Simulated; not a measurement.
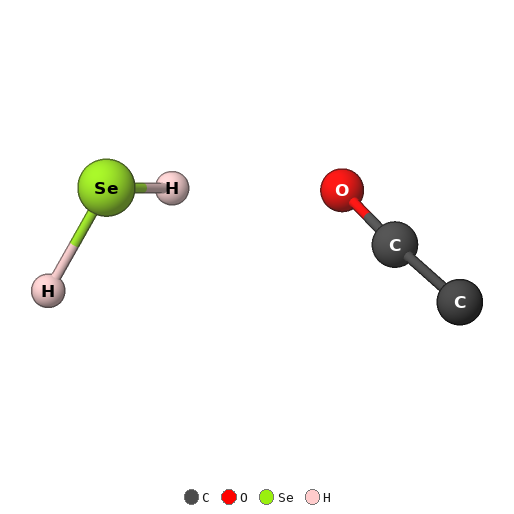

Computed geometry: PBE-D4/def2-SVP optimisation. No frequency run is at hand to confirm it as a minimum. Method: RKS PBE-D4/def2-SVP.

### What is the dipole moment?

4.79 D.

Time and hardware: the run behind this (6 atoms in its input) took 41 s of wall time on 2 threads of Arm Neoverse V1. The host was shared, so the time is rough. The program was a development build.
